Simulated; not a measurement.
## Atomic calculation, with input and output: Fr

- system: the neutral francium atom in the configuration [Rn] 7s1 (high spin).
- method: scalar-relativistic Kohn-Sham, LB94 model potential, spin-polarised, spherical densities, finite nucleus (the in-house radial solver)

Input file:
```
Z 87
configuration [Rn] 7s1 6d0 7p0
relativity scalar-relativistic
functional lda,pw
spin polarised
nucleus finite rms 5.6951 fm
c 137.035999084
```

Energies in input and log are in hartree, lengths in bohr (the nuclear radius in fm).

Hardware: 1 CPU thread, shared host.

The program's output:
```
1s      1   1.0000       -3734.81834515
2s      1   1.0000        -684.17295157
2p      1   3.0000        -578.84336699
3s      1   1.0000        -169.19065389
3p      1   3.0000        -139.49327583
3d      1   5.0000        -111.38430052
4s      1   1.0000         -41.08725281
4p      1   3.0000         -31.40413755
4d      1   5.0000         -20.85844672
4f      1   7.0000          -9.40188370
5s      1   1.0000          -8.41553435
5p      1   3.0000          -5.52127328
5d      1   5.0000          -2.34919824
6s      1   1.0000          -1.23057142
6p      1   3.0000          -0.60407775
7s      1   1.0000          -0.18037978
6d      1   0.0000          -0.10761121
7p      1   0.0000          -0.09974833
1s      2   1.0000       -3734.81800500
2s      2   1.0000        -684.17273744
2p      2   3.0000        -578.84316890
3s      2   1.0000        -169.19046557
3p      2   3.0000        -139.49310791
3d      2   5.0000        -111.38415070
4s      2   1.0000         -41.08705205
4p      2   3.0000         -31.40398964
4d      2   5.0000         -20.85831743
4f      2   7.0000          -9.40173428
5s      2   1.0000          -8.41521775
5p      2   3.0000          -5.52125359
5d      2   5.0000          -2.34944903
6s      2   1.0000          -1.23122205
6p      2   3.0000          -0.61138018
7s      2   0.0000          -0.22073086
6d      2   0.0000          -0.14180330
7p      2   0.0000          -0.13186812
Etot None
Ekin 27964.653596008306
Encl -60985.47745230097
Eh 9200.032003485452
Exc None
err 7.0887854250436376e-09
it 15
```

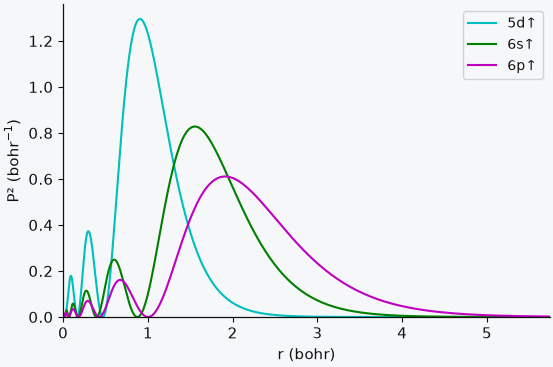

*The radial probability densities P² of 6s up, 6p up and 5d up.*

5d up: outer maximum at 0.907 bohr, ⟨r⟩ = 1.03 bohr, 2 nodes, eigenvalue −63.9 eV; 6s up: outer maximum at 1.55 bohr, ⟨r⟩ = 1.73 bohr, 5 nodes, eigenvalue −33.5 eV; 6p up: outer maximum at 1.91 bohr, ⟨r⟩ = 2.21 bohr, 4 nodes, eigenvalue −16.4 eV. The innermost lobes are too small to be seen at this scale.

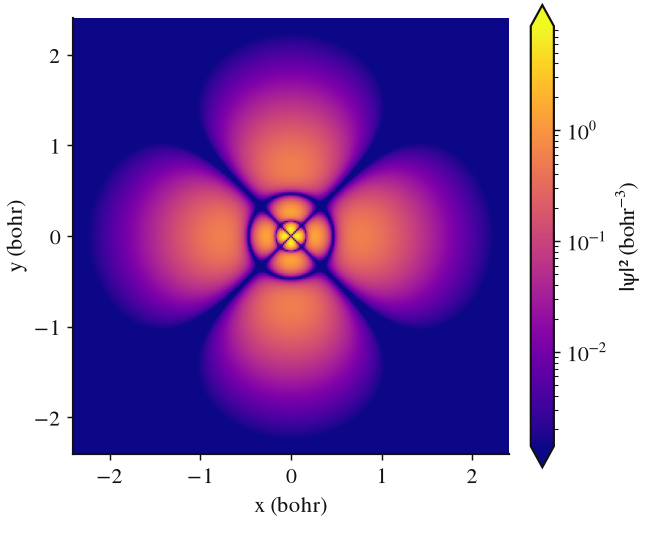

*One occupied orbital of down spin is shown. In the xy plane through the nucleus, the colour gives |ψ|² on a logarithmic scale. The radial function comes from the spherical calculation and is multiplied by a real spherical harmonic; the overall sign is chosen so that the largest lobe of P(r) is positive; at the scalar-relativistic level it is the large component.*

It is 5d(x²−y²) of down spin. It has two nodal planes at 45° to x and y and 2 radial nodes, at r = 0.168 and 0.469 bohr. The outermost maximum of P² lies at 0.907 bohr, ⟨r⟩ = 1.03 bohr, 90 % of the charge lies within 1.51 bohr, and the eigenvalue is −63.9 eV, with 5 electrons in the shell for this spin.

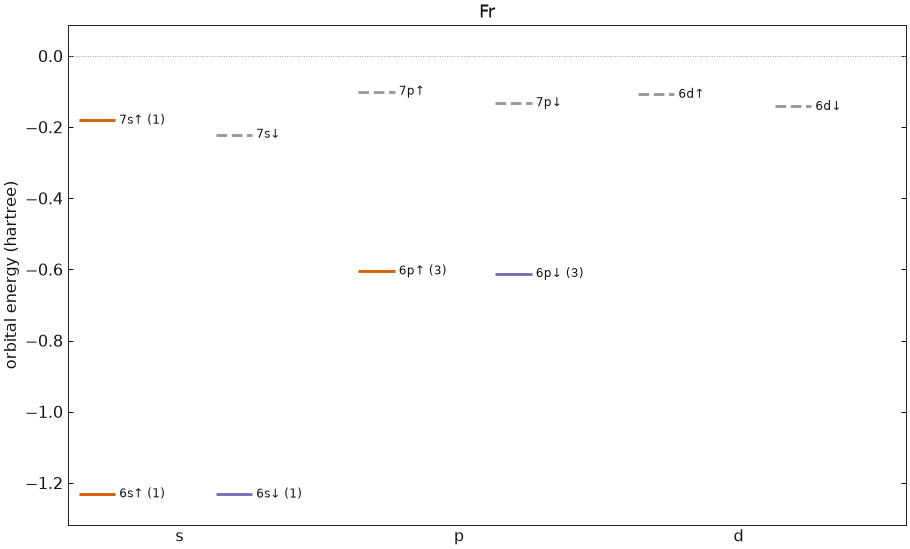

*The outer levels are drawn by angular momentum (occupations in brackets, up spins at the left of each column and down spins at the right, empty levels dashed).*

The highest occupied level is 7s up at −0.180 hartree. From the top down the occupied levels run 7s up (−0.180 hartree), 6p up (−0.604 hartree), 6p down (−0.611 hartree), 6s up (−1.23 hartree), 6s down (−1.23 hartree). The lowest empty level drawn is 7s down at −0.221 hartree. The largest exchange splitting (down less up) among the shells drawn in both spins is that of 7s, −0.0404 hartree. The order isn't aufbau: the empty 7s down level lies under the highest occupied one.

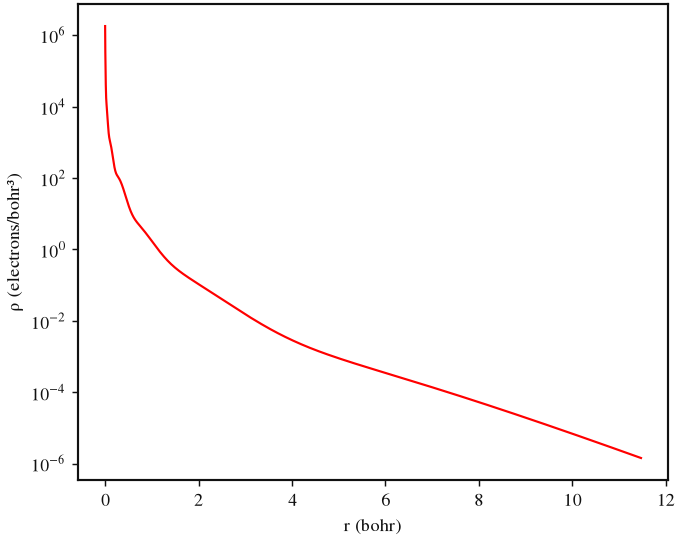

*The electron density ρ(r) on a logarithmic scale.*

The density falls from 1.8×10⁶ electrons/bohr³ at the inner end (r = 0.00058 bohr) to 0.001 at r = 4.89 bohr, a common measure of the size of an atom or ion. The highest occupied orbital, 7s up (⟨r⟩ = 4.87 bohr, −4.91 eV), is also the most diffuse and sets the fall-off far out: over the last part drawn ln ρ falls by 1.1 per bohr, against 2√(−2ε) = 1.2 for the pure exponential. The steps in the slope mark the shells; the radial density has its minima at 0.019, 0.081 and 0.23 bohr.

Results in brief:

| quantity | value |
| --- | --- |
| outcome | converged |
| kinetic energy | 27964.6536 hartree |
| electron–nucleus energy | −60985.4775 hartree |
| Hartree energy | 9200.0320 hartree |
| radius at density 0.001 e/bohr³ | 4.89 bohr |
| SCF iterations | 15 |
| wall time | 15 s |
